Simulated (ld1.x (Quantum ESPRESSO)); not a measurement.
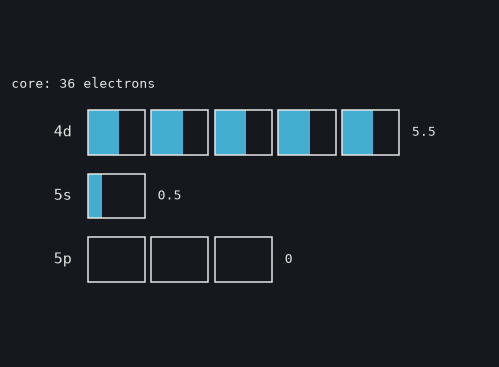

The valence shells of the reference configuration: a box for each of the 2l + 1 orbitals, shaded by the share of the shell that is filled, with the electron count at the right.

## Pseudopotential generation for Mo (part 1 of 2)

- system: molybdenum (Mo, Z = 42), core [Kr], reference valence 4d5.5 5s0.5 5p0, valence charge 6.
- method: ultrasoft potential, LDA (PZ), scalar-relativistic, made with ld1.x (Quantum ESPRESSO) 7.5

Input file:
```
 &input
   title='Mo', zed=42., rel=1, dft='PZ', iswitch=3,
   config='[Kr] 4d5.5 5s0.5 5p0',
   nld=3, rlderiv=4.70, eminld=-2.0, emaxld=5.0, deld=0.02
 /
 &inputp
   pseudotype=3, tm=.true., lloc=-1, rcloc=2.18,
   nlcc=.false.,
   file_pseudopw='Mo.UPF', file_wfcaegen='ae.wfc', file_wfcncgen='nc.wfc', file_beta='beta', file_chi='chi', file_wfcusgen='us.wfc'
 /
6
5S  1  0   0.50   0.00  2.18  3.00  0.0
5S  1  0   0.00   0.55  2.18  3.00  0.0
5P  2  1   0.00   0.00  3.24  4.32  0.0
5P  2  1   0.00   0.45  3.24  4.32  0.0
4D  3  2   5.50   0.00  1.92  2.28  0.0
4D  3  2   0.00   0.65  1.92  2.28  0.0
 &test
   configts(1)='4d5.5 5s0.5 5p0'
 /
```

Input of the test run:
```
 &input
   title='Mo', zed=42., rel=1, dft='PZ', iswitch=2,
   config='[Kr] 4d5.5 5s0.5 5p0'
 /
 &test
   file_pseudo='Mo.UPF', nconf=10,
   configts(1)='4d5.5 5s0.5 5p0',
   configts(2)='4d5 5s1 5p0',
   configts(3)='4d5 5s0 5p0',
   configts(4)='4d4 5s0 5p0',
   configts(5)='4d6 5s0 5p0',
   configts(6)='4d2 5s0 5p0',
   configts(7)='4d4 5s2 5p0',
   configts(8)='4d3 5s0 5p0',
   configts(9)='4d5.5 5s0.5 5p0', lsdts(9)=1,
   configts(10)='4d5 5s1 5p0', lsdts(10)=1
 /
```

Hardware: 1 CPU thread, shared host.

Run as:
```bash
ld1.x < Mo.in > Mo.out
```

Log:
```
     Program LD1 v.7.5
     --------------------------- All-electron run ----------------------------

     Mo
     scalar relativistic calculation

     atomic number is 42.00
     dft =PZ   lsd =0 sic =0 latt =0  beta=0.20 tr2=1.0E-14
     Exchange-correlation= PZ
                           (   1   1   0   0   0   0   0)
     mesh =1229 r(mesh) = 100.71859 a.u. xmin = -7.00 dx = 0.01250
     1 Ry =  13.60569312 eV, c = 137.03599908

     n l     nl                  e(Ry)          e(Ha)          e(eV)
     1 0     1S 1( 2.00)     -1454.8382      -727.4191    -19794.0824
     2 0     2S 1( 2.00)      -205.4485      -102.7243     -2795.2696
     2 1     2P 1( 6.00)      -183.7976       -91.8988     -2500.6931
     3 0     3S 1( 2.00)       -34.8560       -17.4280      -474.2406
     3 1     3P 1( 6.00)       -27.7613       -13.8806      -377.7117
     4 0     4S 1( 2.00)        -4.6521        -2.3261       -63.2955
     4 1     4P 1( 6.00)        -2.7571        -1.3786       -37.5126
     3 2     3D 1(10.00)       -16.1786        -8.0893      -220.1205
     4 2     4D 1( 5.50)        -0.2328        -0.1164        -3.1667
     5 0     5S 1( 0.50)        -0.2942        -0.1471        -4.0025
     5 1     5P 1( 0.00)        -0.0735        -0.0368        -1.0001

     final scf error:  6.1E-15 reached in  29 iterations

     Etot =   -8088.812929 Ry,   -4044.406465 Ha, -110053.906447 eV

     Ekin =    8337.805805 Ry,    4168.902903 Ha,  113441.627103 eV
     Encl =  -19505.874902 Ry,   -9752.937451 Ha, -265390.948015 eV
     Eh   =    3317.775273 Ry,    1658.887637 Ha,   45140.632217 eV
     Exc  =    -238.519105 Ry,    -119.259553 Ha,   -3245.217752 eV

     normalization and overlap integrals

     s(1S/1S) =  1.000000  <r> =   0.0352  <r2> =    0.0017  r(max) =   0.0229
     s(2S/2S) =  1.000000  <r> =   0.1539  <r2> =    0.0279  r(max) =   0.1303
     s(2P/2P) =  1.000000  <r> =   0.1340  <r2> =    0.0219  r(max) =   0.1041
     s(3S/3S) =  1.000000  <r> =   0.4297  <r2> =    0.2116  r(max) =   0.3819
     s(3P/3P) =  1.000000  <r> =   0.4312  <r2> =    0.2165  r(max) =   0.3771
     s(4S/4S) =  1.000000  <r> =   1.1074  <r2> =    1.3927  r(max) =   0.9874
     s(4P/4P) =  1.000000  <r> =   1.2401  <r2> =    1.7697  r(max) =   1.0643
     s(3D/3D) =  1.000000  <r> =   0.4156  <r2> =    0.2078  r(max) =   0.3206
     s(4D/4D) =  1.000000  <r> =   2.0809  <r2> =    5.5630  r(max) =   1.4012
     s(5S/5S) =  1.000000  <r> =   3.6241  <r2> =   15.1489  r(max) =   2.9663
     s(5P/5P) =  1.000000  <r> =   5.3806  <r2> =   34.3352  r(max) =   4.1572

     ------------------------ End of All-electron run ------------------------

     --------------------- Generating US pseudopotential ---------------------

      Generating local potential from pseudized AE potential:
      Matching radius rcloc =   2.1800

      Local pseudo, rcloc= 2.198 Estimated cut-off energy=     5.17 Ry

      Wfc   5S  rcut= 2.198  Using Troullier-Martins method
      Wfc-us  5S rcutus= 2.966  Estimated cut-off energy=     5.05 Ry

      Wfc   5S  rcut= 2.198  Using Troullier-Martins method
      Wfc-us  5S rcutus= 2.966  Estimated cut-off energy=     6.58 Ry

      Wfc   5P  rcut= 3.278  Using Troullier-Martins method
      Wfc-us  5P rcutus= 4.316  Estimated cut-off energy=     4.04 Ry

      Wfc   5P  rcut= 3.278  Using Troullier-Martins method
      Wfc-us  5P rcutus= 4.316  Estimated cut-off energy=     5.68 Ry

      Wfc   4D  rcut= 1.939  Using Troullier-Martins method
      Wfc-us  4D rcutus= 2.253  Estimated cut-off energy=    22.65 Ry

      Wfc   4D  rcut= 1.939  Using Troullier-Martins method
      Wfc-us  4D rcutus= 2.253  Estimated cut-off energy=    30.57 Ry

     ------------------- End of pseudopotential generation -------------------

     --------------------------- All-electron run ----------------------------

     Mo
     scalar relativistic calculation

     atomic number is 42.00
     dft =PZ   lsd =0 sic =0 latt =0  beta=0.20 tr2=1.0E-14
     Exchange-correlation= PZ
                           (   1   1   0   0   0   0   0)
     mesh =1229 r(mesh) = 100.71859 a.u. xmin = -7.00 dx = 0.01250
     1 Ry =  13.60569312 eV, c = 137.03599908

     n l     nl                  e(Ry)          e(Ha)          e(eV)
     1 0     1S 1( 2.00)     -1454.8382      -727.4191    -19794.0824
     2 0     2S 1( 2.00)      -205.4485      -102.7243     -2795.2696
     2 1     2P 1( 6.00)      -183.7976       -91.8988     -2500.6931
     3 0     3S 1( 2.00)       -34.8560       -17.4280      -474.2406
     3 1     3P 1( 6.00)       -27.7613       -13.8806      -377.7117
     4 0     4S 1( 2.00)        -4.6521        -2.3261       -63.2955
     4 1     4P 1( 6.00)        -2.7571        -1.3786       -37.5126
     3 2     3D 1(10.00)       -16.1786        -8.0893      -220.1205
     4 2     4D 1( 5.50)        -0.2328        -0.1164        -3.1667
     5 0     5S 1( 0.50)        -0.2942        -0.1471        -4.0025
     5 1     5P 1( 0.00)        -0.0735        -0.0368        -1.0001

     final scf error:  6.1E-15 reached in  29 iterations

     Etot =   -8088.812929 Ry,   -4044.406465 Ha, -110053.906447 eV

     Ekin =    8337.805805 Ry,    4168.902903 Ha,  113441.627103 eV
     Encl =  -19505.874902 Ry,   -9752.937451 Ha, -265390.948015 eV
     Eh   =    3317.775273 Ry,    1658.887637 Ha,   45140.632217 eV
     Exc  =    -238.519105 Ry,    -119.259553 Ha,   -3245.217752 eV

     normalization and overlap integrals

     s(1S/1S) =  1.000000  <r> =   0.0352  <r2> =    0.0017  r(max) =   0.0229
     s(2S/2S) =  1.000000  <r> =   0.1539  <r2> =    0.0279  r(max) =   0.1303
     s(2P/2P) =  1.000000  <r> =   0.1340  <r2> =    0.0219  r(max) =   0.1041
     s(3S/3S) =  1.000000  <r> =   0.4297  <r2> =    0.2116  r(max) =   0.3819
     s(3P/3P) =  1.000000  <r> =   0.4312  <r2> =    0.2165  r(max) =   0.3771
     s(4S/4S) =  1.000000  <r> =   1.1074  <r2> =    1.3927  r(max) =   0.9874
     s(4P/4P) =  1.000000  <r> =   1.2401  <r2> =    1.7697  r(max) =   1.0643
     s(3D/3D) =  1.000000  <r> =   0.4156  <r2> =    0.2078  r(max) =   0.3206
     s(4D/4D) =  1.000000  <r> =   2.0809  <r2> =    5.5630  r(max) =   1.4012
     s(5S/5S) =  1.000000  <r> =   3.6241  <r2> =   15.1489  r(max) =   2.9663
     s(5P/5P) =  1.000000  <r> =   5.3806  <r2> =   34.3352  r(max) =   4.1572

     ------------------------ End of All-electron run ------------------------

     Computing logarithmic derivative in   4.68141
     Computing logarithmic derivative in   4.68141
     Computing the partial wave expansion
     R is outside the sphere for l=    0 j= 0.00
     R is outside the sphere for l=    0 j= 0.00
     R is outside the sphere for l=    1 j= 0.00
     R is outside the sphere for l=    1 j= 0.00
     R is outside the sphere for l=    2 j= 0.00
     R is outside the sphere for l=    2 j= 0.00

     ---------------------- Testing the pseudopotential ----------------------

     Mo
     scalar relativistic calculation

     atomic number is 42.00   valence charge is  6.00
     dft =PZ   lsd =0 sic =0 latt =0  beta=0.20 tr2=1.0E-14
     mesh =1229 r(mesh) = 100.71859 xmin = -7.00 dx = 0.01250

     n l     nl             e AE (Ry)        e PS (Ry)    De AE-PS (Ry)
     3 2     4D   1( 5.50)       -0.23275       -0.23275        0.00000
     1 0     5S   1( 0.50)       -0.29418       -0.29418        0.00000
     2 1     5P   1( 0.00)       -0.07351       -0.07351        0.00000

     eps = 8.5E-15  iter =  3

     Etot =   -8088.812929 Ry,   -4044.406465 Ha, -110053.906447 eV
     Etotps =   -15.422059 Ry,      -7.711029 Ha,    -209.827800 eV

     Ekin =      11.936466 Ry,       5.968233 Ha,     162.403899 eV
     Encl =     -40.885230 Ry,     -20.442615 Ha,    -556.271890 eV
     Ehrt =      15.121959 Ry,       7.560979 Ha,     205.744728 eV
     Ecxc =      -3.695127 Ry,      -1.847563 Ha,     -50.274762 eV
     Epseu=       2.099873 Ry,       1.049936 Ha,      28.570225 eV

     ---------------------- End of pseudopotential test ----------------------
```

Output of the test run (extracts):
```
     ---------------------- Testing the pseudopotential ----------------------

     Mo
     scalar relativistic calculation

     atomic number is 42.00   valence charge is  6.00
     dft =PZ   lsd =0 sic =0 latt =0  beta=0.20 tr2=1.0E-14
     mesh =1229 r(mesh) = 100.71859 xmin = -7.00 dx = 0.01250

     n l     nl             e AE (Ry)        e PS (Ry)    De AE-PS (Ry)
     3 2     4D   1( 5.50)       -0.23275       -0.23275        0.00000
     1 0     5S   1( 0.50)       -0.29418       -0.29418        0.00000
     2 1     5P   1( 0.00)       -0.07351       -0.07351        0.00000

     eps = 8.5E-15  iter =  3

     Etot =   -8088.812929 Ry,   -4044.406465 Ha, -110053.906447 eV
     Etotps =   -15.422059 Ry,      -7.711029 Ha,    -209.827800 eV

     Ekin =      11.936466 Ry,       5.968233 Ha,     162.403899 eV
     Encl =     -40.885230 Ry,     -20.442615 Ha,    -556.271890 eV
     Ehrt =      15.121959 Ry,       7.560979 Ha,     205.744728 eV
     Ecxc =      -3.695127 Ry,      -1.847563 Ha,     -50.274762 eV
     Epseu=       2.099873 Ry,       1.049936 Ha,      28.570225 eV

     ---------------------- End of pseudopotential test ----------------------

     ---------------------- Testing the pseudopotential ----------------------

     Mo
     scalar relativistic calculation

     atomic number is 42.00   valence charge is  6.00
     dft =PZ   lsd =0 sic =0 latt =0  beta=0.20 tr2=1.0E-14
     mesh =1229 r(mesh) = 100.71859 xmin = -7.00 dx = 0.01250

     n l     nl             e AE (Ry)        e PS (Ry)    De AE-PS (Ry)
     3 2     4D   1( 5.00)       -0.28925       -0.28992        0.00067
     1 0     5S   1( 1.00)       -0.31821       -0.31814       -0.00007
     2 1     5P   1( 0.00)       -0.08560       -0.08501       -0.00059

     eps = 7.4E-15  iter = 14

     Etot =   -8088.835692 Ry,   -4044.417846 Ha, -110054.216145 eV
     Etotps =   -15.444686 Ry,      -7.722343 Ha,    -210.135657 eV
     dEtot_ae =      -0.022762 Ry
     dEtot_ps =      -0.022627 Ry,   Delta E=      -0.000135 Ry

     Ekin =      11.376478 Ry,       5.688239 Ha,     154.784870 eV
     Encl =     -40.236987 Ry,     -20.118494 Ha,    -547.452102 eV
     Ehrt =      14.778579 Ry,       7.389289 Ha,     201.072805 eV
     Ecxc =      -3.613656 Ry,      -1.806828 Ha,     -49.166293 eV
     Epseu=       2.250901 Ry,       1.125450 Ha,      30.625063 eV

     ---------------------- End of pseudopotential test ----------------------

     ---------------------- Testing the pseudopotential ----------------------

     Mo
     scalar relativistic calculation

     atomic number is 42.00   valence charge is  6.00
     dft =PZ   lsd =0 sic =0 latt =0  beta=0.20 tr2=1.0E-14
     mesh =1229 r(mesh) = 100.71859 xmin = -7.00 dx = 0.01250

     n l     nl             e AE (Ry)        e PS (Ry)    De AE-PS (Ry)
     3 2     4D   1( 5.00)       -0.78364       -0.78263       -0.00100
     1 0     5S   1( 0.00)       -0.74605       -0.74414       -0.00191
     2 1     5P   1( 0.00)       -0.44623       -0.44485       -0.00138

     eps = 1.9E-18  iter =  7

     Etot =   -8088.307543 Ry,   -4044.153771 Ha, -110047.030311 eV
     Etotps =   -14.917216 Ry,      -7.458608 Ha,    -202.959069 eV
     dEtot_ae =       0.505387 Ry
     dEtot_ps =       0.504842 Ry,   Delta E=       0.000544 Ry

     Ekin =      11.728794 Ry,       5.864397 Ha,     159.578370 eV
     Encl =     -37.343540 Ry,     -18.671770 Ha,    -508.084745 eV
     Ehrt =      12.013118 Ry,       6.006559 Ha,     163.446800 eV
     Ecxc =      -3.304220 Ry,      -1.652110 Ha,     -44.956207 eV
     Epseu=       1.988632 Ry,       0.994316 Ha,      27.056713 eV

     ---------------------- End of pseudopotential test ----------------------

     ---------------------- Testing the pseudopotential ----------------------

     Mo
     scalar relativistic calculation

     atomic number is 42.00   valence charge is  6.00
     dft =PZ   lsd =0 sic =0 latt =0  beta=0.20 tr2=1.0E-14
     mesh =1229 r(mesh) = 100.71859 xmin = -7.00 dx = 0.01250

     n l     nl             e AE (Ry)        e PS (Ry)    De AE-PS (Ry)
     3 2     4D   1( 4.00)       -1.54772       -1.54925        0.00154
     1 0     5S   1( 0.00)       -1.32339       -1.31625       -0.00714  !
     2 1     5P   1( 0.00)       -0.94261       -0.93639       -0.00621  !

     eps = 4.5E-15  iter =  9

     Etot =   -8087.153415 Ry,   -4043.576708 Ha, -110031.327610 eV
     Etotps =   -13.763164 Ry,      -6.881582 Ha,    -187.257383 eV
     dEtot_ae =       1.659514 Ry
     dEtot_ps =       1.658895 Ry,   Delta E=       0.000619 Ry

     Ekin =      10.379768 Ry,       5.189884 Ha,     141.223936 eV
     Encl =     -31.771847 Ry,     -15.885924 Ha,    -432.278006 eV
     Ehrt =       8.385738 Ry,       4.192869 Ha,     114.093781 eV
     Ecxc =      -2.683622 Ry,      -1.341811 Ha,     -36.512533 eV
     Epseu=       1.926799 Ry,       0.963400 Ha,      26.215438 eV

     ---------------------- End of pseudopotential test ----------------------
```

(Continued in part 2.) Outcome of the run: generated, with a spurious state above the valence levels.

Timing: the calculation behind this took 2.3 s (wall time) on one thread (processor not recorded).
